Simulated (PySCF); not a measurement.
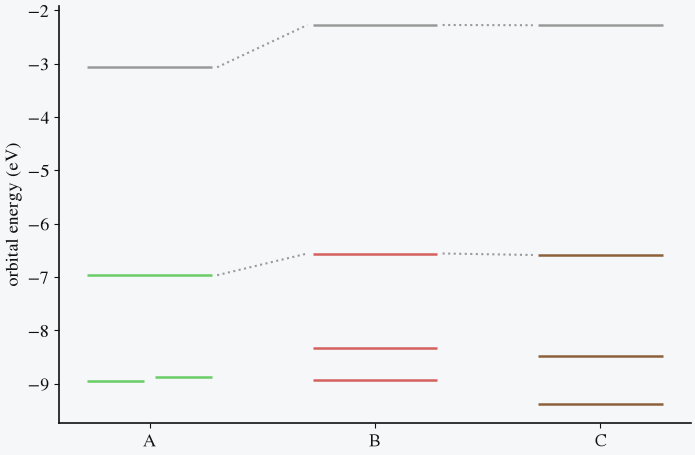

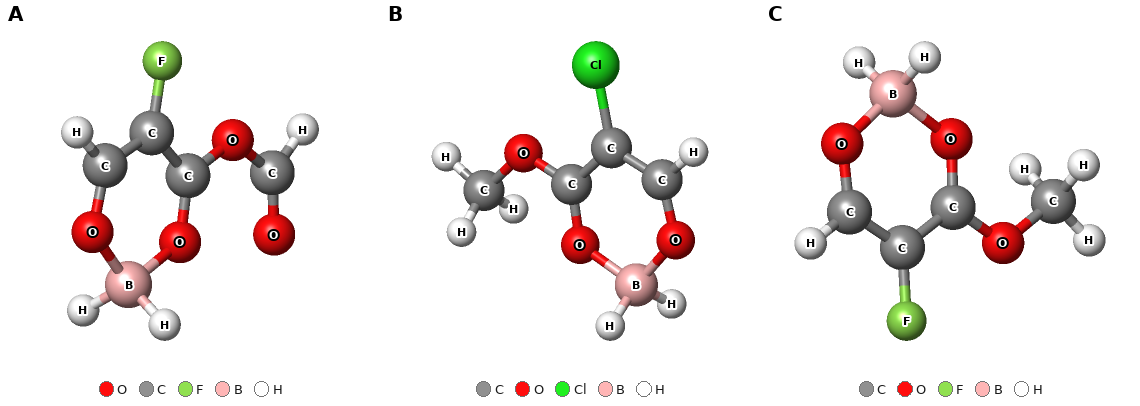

Related molecules: A is C₄H₄BFO₄, SMILES O=COC1=C(F)C=[O+][BH2-]O1; B is C₄H₆BClO₃, SMILES COC1=C(Cl)C=[O+][BH2-]O1; C is C₄H₆BFO₃, SMILES COC1=C(F)C=[O+][BH2-]O1. Frontier orbital energies, B3LYP/def2-SVPD in PySCF 2.14.0, at a GFN2-xTB geometry (no frequency check); drawn are at most three filled levels and, in grey, the LUMO with any level within 0.03 eV of it; dotted lines join the HOMOs and the LUMOs.

Q: What does the change do to the frontier levels?

A: From A to B the HOMO rises by 0.41 eV and the LUMO rises by 0.79 eV, so the separation goes from 3.90 to 4.28 eV. From A to C the HOMO rises by 0.38 eV and the LUMO rises by 0.79 eV, so the separation goes from 3.90 to 4.31 eV.

Caveats, for all or some of the runs: one conformer of a flexible molecule; the tight-binding geometry is rougher than a DFT one and adds to the error.

Timing: 3 timed runs behind this (TDDFT B3LYP/def2-SVPD; inputs of 14 to 15 atoms) took 46 to 52 s of wall time each, on one thread of Arm Neoverse V2. The hosts were shared with other jobs, which can slow a run.
